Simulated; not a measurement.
## Geometry relaxation of Ga₄Sb₃As (part 1 of 2)

The run: geometry relaxation of Ga₄Sb₃As (Cm, 8 atoms in the cell). Method and program: DFT, PBE, plane waves, PAW, no spin polarisation.

The structure was built on a prototype by a generator; it need not be a known phase. Figures and captions count atoms from 1; the log counts them from 0 in places.

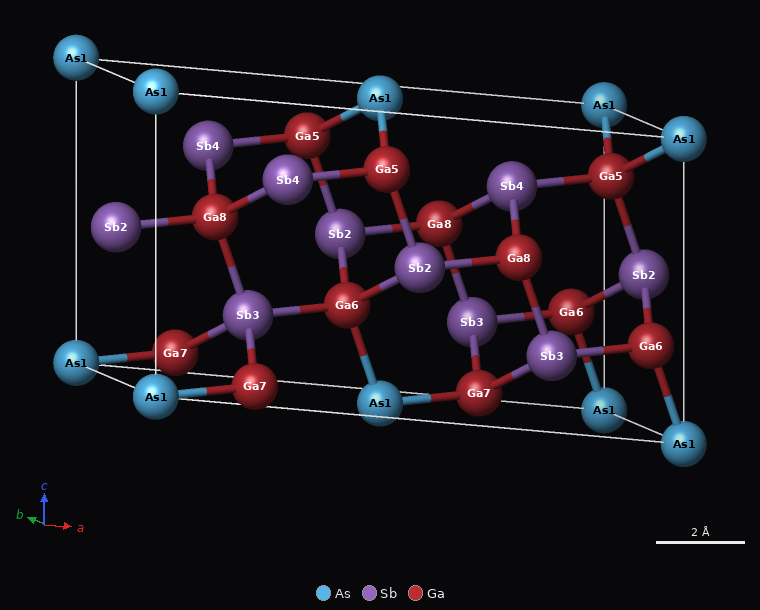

*The starting structure (ball-and-stick view of the cell 2 times as large as that of the calculation, set on its symmetry axes, seen slightly off an axis; atoms are numbered from 1 in the order of the input).*

### The input
```yaml
crystal:
  lattice:
    - [6.866098758, -2.0702066685, 0.0]
    - [6.866098758, 2.0702066685, 0.0]
    - [-1.2483815924, 0.0, 7.0619127157]
  atoms:
    - { symbol: As, position: [0.0, 0.0, 0.0] }
    - { symbol: Sb, position: [0.5, 0.5, 0.5] }
    - { symbol: Sb, position: [0.75, 0.75, 0.25] }
    - { symbol: Sb, position: [0.25, 0.25, 0.75] }
    - { symbol: Ga, position: [0.4375, 0.4375, 0.8125] }
    - { symbol: Ga, position: [0.9375, 0.9375, 0.3125] }
    - { symbol: Ga, position: [0.1875, 0.1875, 0.0625] }
    - { symbol: Ga, position: [0.6875, 0.6875, 0.5625] }
kpoints:
  mp_grid: { grid: [6, 6, 4] }
hamiltonian:
  xc: pbe
scf:
  occupations: { method: fermi_dirac, width: 0.02 }
relax:
  f_tol: 0.005
  cell: {}
```

Machine: 4 threads of Arm Neoverse V2, 24 GiB of memory available, shared host.

Launched with:
```bash
dft run input.yaml --threads 4 --pin off --max-ram 6451MiB --backend cpu --events-out ev --progress --plain --runs-dir out
```

### Output
```
Engine: dft, aarch64-unknown-linux-gnu
Pseudopotentials: kind: paw
Pseudopotential: As, paw, valence charge 15, recommended cutoff 420 eV (normal), As.paw
Pseudopotential: Sb, paw, valence charge 15, recommended cutoff 420 eV (normal), Sb.paw
Pseudopotential: Ga, paw, valence charge 13, recommended cutoff 420 eV (normal), Ga.paw
Functional definition: PBE
  parameter kappa = 0.804
  parameter beta = 0.06672455060314922
  exchange = pbe_x(kappa = kappa, mu = beta*pi^2/3)
  correlation = pbe_c(beta = beta)
Crystal: 8 atoms, lattice volume = 200.759 Å³
Basis set: ecut = 420 eV, 3891 PW (Γ), exchange–correlation on 96×96×96 points (8 copies of the dense FFT grid, shifted against one another)
Bands: 68, of which v1, the nominal top of the filled ones, is band 56 counted from 1 (55 counted from 0)
Symmetry: 2 space group operations
Space group: Cm (ITA 8), of the structure as read, at distance tolerance 5.9e-5 Å
k-points: 47 of 144 (time reversal used)
Non-local potential: As, projectors of the file, l = 0: 2, l = 1: 2, l = 2: 3, l = 3: 1
Non-local potential: Sb, projectors of the file, l = 0: 2, l = 1: 2, l = 2: 2, l = 3: 2
Non-local potential: Ga, projectors of the file, l = 0: 2, l = 1: 2, l = 2: 3, l = 3: 1
PAW form: soft (Blöchl's): semilocal exchange-correlation on the pseudo side does not see the compensation charge
PAW one-centre angular grid: As, 590 points (default); XC on 64 Gauss nodes
PAW one-centre angular grid: Sb, 590 points (default); XC on 64 Gauss nodes
PAW one-centre angular grid: Ga, 590 points (default); XC on 64 Gauss nodes
Initial density: superposition of atomic densities (neutral atoms: chi_scale 0, normalization atom), corrected by the library's trained network
Initial wavefunctions: pseudopotential atomic-orbital guess
Functional: x = pbe(κ = 0.804, μ = 0.2195149727645171), c = pbe(β = 0.06672455060314922)
SCF iter   1: F=—  HF=-39442.404317 eV  |F-HF|=—  |Δ(HF+E_count)|=         —  Δρ=1.54e-3  dr2=7.60e-3  ethr=1.77e-3  ⟨swp⟩=6.4  Hψ=12164  notcnv=0  defer=8
preconditioner: auto → Resta (q_TF=auto, 2.475 Å⁻¹)  ε∞=3.4  [insulator: Δε(μ)=0.358 eV  Ē_g=14.319 eV  σ=0.020 eV  W_gap=1.00  n_scr=54 (ndim 8)  ℏωp=22.2 eV  f_vac=0.069  D(μ)=0.00/eV (n_scr^D=0)  ε∞_Penn≈3.4]
SCF iter   2: F=—  HF=-39442.396006 eV  |F-HF|=—  |Δ(HF+E_count)|=   8.31e-3  Δρ=9.07e-4  dr2=2.18e-3  ethr=6.78e-6  ⟨swp⟩=2.0  Hψ=6396  notcnv=0  defer=277
SCF iter   3: F=—  HF=-39442.395707 eV  |F-HF|=—  |Δ(HF+E_count)|=   2.99e-4  Δρ=4.02e-4  dr2=5.86e-4  ethr=1.95e-6  ⟨swp⟩=2.0  Hψ=4604  notcnv=0  defer=277
SCF iter   4: F=—  HF=-39442.395846 eV  |F-HF|=—  |Δ(HF+E_count)|=   1.39e-4  Δρ=1.53e-4  dr2=6.96e-5  ethr=5.23e-7  ⟨swp⟩=3.0  Hψ=5568  notcnv=0  defer=277
SCF iter   5: F=—  HF=-39442.395936 eV  |F-HF|=—  |Δ(HF+E_count)|=   8.96e-5  Δρ=7.61e-5  dr2=1.60e-5  ethr=6.21e-8  ⟨swp⟩=2.0  Hψ=5316  notcnv=0  defer=277
SCF iter   6: F=—  HF=-39442.395957 eV  |F-HF|=—  |Δ(HF+E_count)|=   2.16e-5  Δρ=1.76e-5  dr2=7.99e-7  ethr=1.43e-8  ⟨swp⟩=2.0  Hψ=4612  notcnv=0  defer=277
SCF iter   7: F=—  HF=-39442.395959 eV  |F-HF|=—  |Δ(HF+E_count)|=   1.79e-6  Δρ=7.25e-6  dr2=1.15e-7  ethr=7.13e-10  ⟨swp⟩=2.0  Hψ=5552  notcnv=0  defer=277
SCF iter   8: F=-39442.395959 eV  HF=-39442.395959 eV  |F-HF|=4.83e-9  |Δ(HF+E_count)|=   1.88e-8  Δρ=2.67e-6  dr2=1.49e-8  ethr=8.93e-11  ⟨swp⟩=4.9  Hψ=11370  notcnv=0
SCF 1 converged in 8 iterations: F = -39442.395959 eV  dr2 = 1.49e-8
  greatest PAW one-centre occupation: 0.999 electrons in one spin orbital (limit 2), on the As atom at site 0 (counted from 0), in its partial waves of l = 2
relax step   1: F+E_penalty+E_count = -39442.39595915 eV  Δ(F+E_penalty+E_count) = +0.000e0 eV  max|allowed force component| = 1.248e0 eV/Å  Δτ_max = 0.0000 Å  P = +8.344 GPa  Ω = 200.759 Å³  (8 SCF iters, dr2 threshold 1.00e-7 eV, accepted)
Crystal: 8 atoms, lattice volume = 230.350 Å³
Basis set: ecut = 420 eV, 4519 PW (Γ), exchange–correlation on 96×96×96 points (8 copies of the dense FFT grid, shifted against one another)
Initial density: handed on by an earlier stage of this run
Initial wavefunctions: those handed on with the density
iter 1 solved again at ethr=1.57e-4 eV; its pass at ethr=3.10e-3 eV (dr2=1.76e-1 eV) is discarded
SCF iter   1: F=—  HF=-39443.179411 eV  |F-HF|=—  |Δ(HF+E_count)|=         —  Δρ=1.20e-2  dr2=1.76e-1  ethr=1.57e-4  ⟨swp⟩=2.7  Hψ=19618  notcnv=0
preconditioner: auto → Kerker (q_TF=auto, 2.419 Å⁻¹)  [metal: Δε(μ)=0.016 eV  Ē_g=13.791 eV  σ=0.020 eV  W_gap=0.19  n_scr=54 (ndim 8)  ℏωp=20.8 eV  f_vac=0.128  D(μ)=0.44/eV (n_scr^D=0)]
SCF iter   2: F=—  HF=-39443.170330 eV  |F-HF|=—  |Δ(HF+E_count)|=   9.08e-3  Δρ=6.60e-3  dr2=7.70e-2  ethr=1.57e-4  ⟨swp⟩=2.9  Hψ=3832  notcnv=0
SCF iter   3: F=—  HF=-39443.177399 eV  |F-HF|=—  |Δ(HF+E_count)|=   7.07e-3  Δρ=1.48e-3  dr2=1.01e-2  ethr=6.87e-5  ⟨swp⟩=3.6  Hψ=6219  notcnv=0
SCF iter   4: F=—  HF=-39443.177772 eV  |F-HF|=—  |Δ(HF+E_count)|=   3.73e-4  Δρ=1.11e-3  dr2=5.62e-3  ethr=8.99e-6  ⟨swp⟩=2.3  Hψ=6404  notcnv=0  defer=1
SCF iter   5: F=—  HF=-39443.179329 eV  |F-HF|=—  |Δ(HF+E_count)|=   1.56e-3  Δρ=4.32e-4  dr2=1.45e-3  ethr=5.02e-6  ⟨swp⟩=2.1  Hψ=4990  notcnv=0  defer=6
SCF iter   6: F=—  HF=-39443.180023 eV  |F-HF|=—  |Δ(HF+E_count)|=   6.94e-4  Δρ=1.75e-4  dr2=1.85e-4  ethr=1.30e-6  ⟨swp⟩=2.0  Hψ=6351  notcnv=0  defer=6
SCF iter   7: F=—  HF=-39443.180118 eV  |F-HF|=—  |Δ(HF+E_count)|=   9.54e-5  Δρ=8.33e-5  dr2=4.14e-5  ethr=1.65e-7  ⟨swp⟩=2.0  Hψ=5823  notcnv=0  defer=6
SCF iter   8: F=—  HF=-39443.180128 eV  |F-HF|=—  |Δ(HF+E_count)|=   9.59e-6  Δρ=3.39e-5  dr2=9.92e-6  ethr=3.70e-8  ⟨swp⟩=2.0  Hψ=5822  notcnv=0  defer=6
SCF iter   9: F=—  HF=-39443.180130 eV  |F-HF|=—  |Δ(HF+E_count)|=   1.67e-6  Δρ=2.74e-5  dr2=4.13e-6  ethr=8.86e-9  ⟨swp⟩=2.0  Hψ=4863  notcnv=0  defer=6
SCF iter  10: F=—  HF=-39443.180129 eV  |F-HF|=—  |Δ(HF+E_count)|=   3.61e-7  Δρ=1.42e-5  dr2=1.13e-6  ethr=3.69e-9  ⟨swp⟩=2.0  Hψ=5823  notcnv=0  defer=6
SCF iter  11: F=-39443.180130 eV  HF=-39443.180129 eV  |F-HF|=1.21e-7  |Δ(HF+E_count)|=   2.79e-7  Δρ=5.93e-6  dr2=1.73e-7  ethr=7.14e-10  ⟨swp⟩=5.0  Hψ=12601  notcnv=0
SCF 2 converged in 11 iterations: F = -39443.180130 eV  dr2 = 1.73e-7
relax step   2: F+E_penalty+E_count = -39443.18012958 eV  Δ(F+E_penalty+E_count) = -7.842e-1 eV  max|allowed force component| = 3.307e-1 eV/Å  Δτ_max = 0.1756 Å  P = -0.719 GPa  Ω = 230.350 Å³  energy of the carried Pulay correction = -6.856e-3 eV  (11 SCF iters, dr2 threshold 8.00e-7 eV, accepted)
Crystal: 8 atoms, lattice volume = 228.552 Å³
Basis set: ecut = 420 eV, 4467 PW (Γ), exchange–correlation on 96×96×96 points (8 copies of the dense FFT grid, shifted against one another)
iter 1 solved again at ethr=1.27e-5 eV; its pass at ethr=3.10e-3 eV (dr2=1.42e-2 eV) is discarded
SCF iter   1: F=—  HF=-39443.210122 eV  |F-HF|=—  |Δ(HF+E_count)|=         —  Δρ=3.76e-3  dr2=1.44e-2  ethr=1.27e-5  ⟨swp⟩=3.1  Hψ=16377  notcnv=0
preconditioner: auto → Kerker (q_TF=auto, 2.422 Å⁻¹)  [metal: Δε(μ)=0.026 eV  Ē_g=13.796 eV  σ=0.020 eV  W_gap=0.31  n_scr=54 (ndim 8)  ℏωp=20.8 eV  f_vac=0.093  D(μ)=0.34/eV (n_scr^D=0)]
SCF iter   2: F=—  HF=-39443.208709 eV  |F-HF|=—  |Δ(HF+E_count)|=   1.41e-3  Δρ=1.99e-3  dr2=6.24e-3  ethr=1.27e-5  ⟨swp⟩=2.2  Hψ=5399  notcnv=0
SCF iter   3: F=—  HF=-39443.208142 eV  |F-HF|=—  |Δ(HF+E_count)|=   5.67e-4  Δρ=3.50e-4  dr2=1.28e-3  ethr=5.58e-6  ⟨swp⟩=2.9  Hψ=5602  notcnv=0  defer=1
SCF iter   4: F=—  HF=-39443.208016 eV  |F-HF|=—  |Δ(HF+E_count)|=   1.26e-4  Δρ=2.64e-4  dr2=4.95e-4  ethr=1.14e-6  ⟨swp⟩=2.0  Hψ=4839  notcnv=0  defer=1
SCF iter   5: F=—  HF=-39443.207928 eV  |F-HF|=—  |Δ(HF+E_count)|=   8.85e-5  Δρ=1.13e-4  dr2=1.30e-4  ethr=4.42e-7  ⟨swp⟩=2.0  Hψ=4881  notcnv=0  defer=1
SCF iter   6: F=—  HF=-39443.207919 eV  |F-HF|=—  |Δ(HF+E_count)|=   8.77e-6  Δρ=3.69e-5  dr2=9.69e-6  ethr=1.16e-7  ⟨swp⟩=2.0  Hψ=4839  notcnv=0  defer=1
SCF iter   7: F=—  HF=-39443.207922 eV  |F-HF|=—  |Δ(HF+E_count)|=   2.44e-6  Δρ=1.89e-5  dr2=2.07e-6  ethr=8.65e-9  ⟨swp⟩=2.0  Hψ=5821  notcnv=0  defer=1
SCF iter   8: F=—  HF=-39443.207922 eV  |F-HF|=—  |Δ(HF+E_count)|=   7.01e-7  Δρ=1.30e-5  dr2=7.60e-7  ethr=7.14e-10  ⟨swp⟩=5.0  Hψ=13896  notcnv=0
SCF iter   9: F=-39443.207922 eV  HF=-39443.207922 eV  |F-HF|=1.08e-7  |Δ(HF+E_count)|=   5.09e-9  Δρ=6.13e-6  dr2=1.70e-7  ethr=6.78e-10  ⟨swp⟩=5.0  Hψ=12267  notcnv=0
SCF 3 converged in 9 iterations: F = -39443.207922 eV  dr2 = 1.70e-7
relax step   3: F+E_penalty+E_count = -39443.20792241 eV  Δ(F+E_penalty+E_count) = -2.779e-2 eV  max|allowed force component| = 1.222e-1 eV/Å  Δτ_max = 0.0747 Å  P = -0.316 GPa  Ω = 228.552 Å³  energy of the carried Pulay correction = -6.467e-3 eV  (9 SCF iters, dr2 threshold 8.00e-7 eV, accepted)
Crystal: 8 atoms, lattice volume = 227.135 Å³
Basis set: ecut = 420 eV, 4415 PW (Γ), exchange–correlation on 96×96×96 points (8 copies of the dense FFT grid, shifted against one another)
iter 1 solved again at ethr=1.35e-6 eV; its pass at ethr=3.10e-3 eV (dr2=1.51e-3 eV) is discarded
SCF iter   1: F=—  HF=-39443.212253 eV  |F-HF|=—  |Δ(HF+E_count)|=         —  Δρ=8.32e-4  dr2=1.32e-3  ethr=1.35e-6  ⟨swp⟩=3.5  Hψ=13731  notcnv=0
preconditioner: auto → Kerker (q_TF=auto, 2.425 Å⁻¹)  [metal: Δε(μ)=0.020 eV  Ē_g=13.814 eV  σ=0.020 eV  W_gap=0.24  n_scr=54 (ndim 8)  ℏωp=20.9 eV  f_vac=0.092  D(μ)=0.35/eV (n_scr^D=0)]
SCF iter   2: F=—  HF=-39443.212150 eV  |F-HF|=—  |Δ(HF+E_count)|=   1.03e-4  Δρ=4.82e-4  dr2=7.39e-4  ethr=1.18e-6  ⟨swp⟩=1.0  Hψ=3196  notcnv=0
SCF iter   3: F=—  HF=-39443.212123 eV  |F-HF|=—  |Δ(HF+E_count)|=   2.77e-5  Δρ=1.31e-4  dr2=1.33e-4  ethr=6.60e-7  ⟨swp⟩=3.0  Hψ=4897  notcnv=0
SCF iter   4: F=—  HF=-39443.212107 eV  |F-HF|=—  |Δ(HF+E_count)|=   1.51e-5  Δρ=9.09e-5  dr2=5.27e-5  ethr=1.19e-7  ⟨swp⟩=2.0  Hψ=4593  notcnv=0
SCF iter   5: F=—  HF=-39443.212092 eV  |F-HF|=—  |Δ(HF+E_count)|=   1.56e-5  Δρ=4.34e-5  dr2=1.17e-5  ethr=4.70e-8  ⟨swp⟩=2.0  Hψ=4889  notcnv=0
SCF iter   6: F=—  HF=-39443.212091 eV  |F-HF|=—  |Δ(HF+E_count)|=   4.98e-7  Δρ=1.71e-5  dr2=1.17e-6  ethr=1.04e-8  ⟨swp⟩=2.0  Hψ=5843  notcnv=0
SCF iter   7: F=-39443.212092 eV  HF=-39443.212092 eV  |F-HF|=5.65e-9  |Δ(HF+E_count)|=   2.43e-7  Δρ=7.61e-6  dr2=3.27e-7  ethr=7.14e-10  ⟨swp⟩=5.0  Hψ=11545  notcnv=0
SCF 4 converged in 7 iterations: F = -39443.212092 eV  dr2 = 3.27e-7
relax step   4: F+E_penalty+E_count = -39443.21209154 eV  Δ(F+E_penalty+E_count) = -4.169e-3 eV  max|allowed force component| = 2.335e-2 eV/Å  Δτ_max = 0.0198 Å  P = -0.037 GPa  Ω = 227.135 Å³  energy of the carried Pulay correction = -6.157e-3 eV  (7 SCF iters, dr2 threshold 8.00e-7 eV, accepted)
Crystal: 8 atoms, lattice volume = 226.955 Å³
Basis set: ecut = 420 eV, 4403 PW (Γ), exchange–correlation on 96×96×96 points (8 copies of the dense FFT grid, shifted against one another)
iter 1 solved again at ethr=6.14e-8 eV; its pass at ethr=3.10e-3 eV (dr2=6.88e-5 eV) is discarded
SCF iter   1: F=—  HF=-39443.212252 eV  |F-HF|=—  |Δ(HF+E_count)|=         —  Δρ=2.45e-4  dr2=7.57e-5  ethr=6.14e-8  ⟨swp⟩=3.8  Hψ=15657  notcnv=0  defer=1
preconditioner: auto → Kerker (q_TF=auto, 2.425 Å⁻¹)  [metal: Δε(μ)=0.035 eV  Ē_g=13.815 eV  σ=0.020 eV  W_gap=0.41  n_scr=54 (ndim 8)  ℏωp=20.9 eV  f_vac=0.093  D(μ)=0.32/eV (n_scr^D=0)]
SCF iter   2: F=—  HF=-39443.212249 eV  |F-HF|=—  |Δ(HF+E_count)|=   2.87e-6  Δρ=1.36e-4  dr2=3.52e-5  ethr=6.14e-8  ⟨swp⟩=1.0  Hψ=3196  notcnv=0
SCF iter   3: F=—  HF=-39443.212244 eV  |F-HF|=—  |Δ(HF+E_count)|=   5.05e-6  Δρ=2.63e-5  dr2=4.95e-6  ethr=3.14e-8  ⟨swp⟩=2.0  Hψ=4652  notcnv=0
SCF iter   4: F=—  HF=-39443.212328 eV  |F-HF|=—  |Δ(HF+E_count)|=   8.45e-5  Δρ=1.74e-5  dr2=1.92e-6  ethr=4.42e-9  ⟨swp⟩=2.0  Hψ=5811  notcnv=0
SCF iter   5: F=—  HF=-39443.212328 eV  |F-HF|=—  |Δ(HF+E_count)|=   6.14e-7  Δρ=7.39e-6  dr2=5.84e-7  ethr=1.72e-9  ⟨swp⟩=2.0  Hψ=5809  notcnv=0
SCF iter   6: F=—  HF=-39443.212328 eV  |F-HF|=—  |Δ(HF+E_count)|=   1.38e-8  Δρ=3.37e-6  dr2=6.65e-8  ethr=5.22e-10  ⟨swp⟩=2.0  Hψ=5829  notcnv=0
SCF iter   7: F=-39443.212328 eV  HF=-39443.212328 eV  |F-HF|=2.47e-9  |Δ(HF+E_count)|=   2.60e-8  Δρ=2.10e-6  dr2=2.55e-8  ethr=3.04e-11  ⟨swp⟩=5.0  Hψ=13418  notcnv=0
SCF 5 converged in 7 iterations: F = -39443.212328 eV  dr2 = 2.55e-8
relax step   5: F+E_penalty+E_count = -39443.21232752 eV  Δ(F+E_penalty+E_count) = -2.360e-4 eV  max|allowed force component| = 6.088e-3 eV/Å  Δτ_max = 0.0044 Å  P = +0.000 GPa  Ω = 226.955 Å³  energy of the carried Pulay correction = -6.117e-3 eV  (7 SCF iters, dr2 threshold 3.41e-8 eV, accepted)
Crystal: 8 atoms, lattice volume = 226.954 Å³
Basis set: ecut = 420 eV, 4407 PW (Γ), exchange–correlation on 96×96×96 points (8 copies of the dense FFT grid, shifted against one another)
iter 1 solved again at ethr=2.86e-9 eV; its pass at ethr=3.10e-3 eV (dr2=3.21e-6 eV) is discarded
SCF iter   1: F=—  HF=-39443.212350 eV  |F-HF|=—  |Δ(HF+E_count)|=         —  Δρ=5.85e-5  dr2=4.16e-6  ethr=2.86e-9  ⟨swp⟩=3.1  Hψ=15009  notcnv=0  defer=1
preconditioner: auto → Kerker (q_TF=auto, 2.425 Å⁻¹)  [metal: Δε(μ)=0.031 eV  Ē_g=13.815 eV  σ=0.020 eV  W_gap=0.37  n_scr=54 (ndim 8)  ℏωp=20.9 eV  f_vac=0.093  D(μ)=0.33/eV (n_scr^D=0)]
SCF iter   2: F=—  HF=-39443.212351 eV  |F-HF|=—  |Δ(HF+E_count)|=   1.29e-6  Δρ=3.27e-5  dr2=1.82e-6  ethr=2.86e-9  ⟨swp⟩=1.0  Hψ=3196  notcnv=0
SCF iter   3: F=—  HF=-39443.212351 eV  |F-HF|=—  |Δ(HF+E_count)|=   3.86e-7  Δρ=5.31e-6  dr2=1.04e-7  ethr=1.63e-9  ⟨swp⟩=2.0  Hψ=3931  notcnv=0
SCF iter   4: F=—  HF=-39443.212351 eV  |F-HF|=—  |Δ(HF+E_count)|=   1.25e-8  Δρ=3.78e-6  dr2=3.36e-8  ethr=9.25e-11  ⟨swp⟩=2.0  Hψ=4889  notcnv=0
SCF iter   5: F=—  HF=-39443.212351 eV  |F-HF|=—  |Δ(HF+E_count)|=   2.59e-8  Δρ=1.29e-6  dr2=8.62e-9  ethr=3.00e-11  ⟨swp⟩=2.0  Hψ=4877  notcnv=0
SCF iter   6: F=-39443.212351 eV  HF=-39443.212351 eV  |F-HF|=1.53e-10  |Δ(HF+E_count)|=   4.63e-9  Δρ=5.60e-7  dr2=9.40e-10  ethr=2.07e-12  ⟨swp⟩=5.0  Hψ=12157  notcnv=0
SCF 6 converged in 6 iterations: F = -39443.212351 eV  dr2 = 9.40e-10
```

Time and hardware: the PBE relaxation behind this (8 atoms in its input) took 90 s of wall time on 4 threads of Arm Neoverse V2. The machine was shared with other jobs. The program was a development build.
